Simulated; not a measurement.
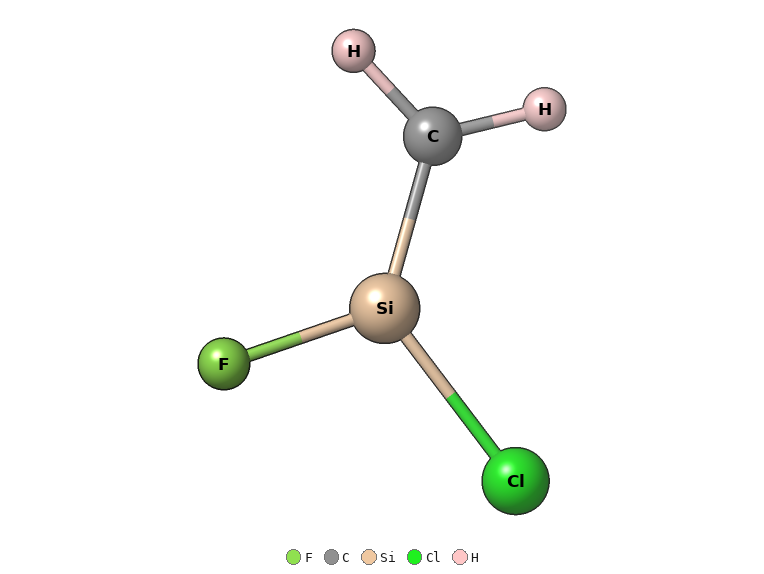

All atoms lie in one plane, which faces the viewer. The computed structure is the end point of a PBE-D4/def2-SVP optimisation. No frequency run is at hand to confirm it as a minimum.

**Which symmetry elements does this geometry have?**

It has 1 mirror plane, so the point group is Cs. The group has 2 operations. The geometry is achiral, and symmetry allows a dipole moment.

Cost: the calculation behind this (6 atoms in its input) took 9.5 s of wall time on 2 threads of Arm Neoverse V1. The host was shared, and the program was a development build.
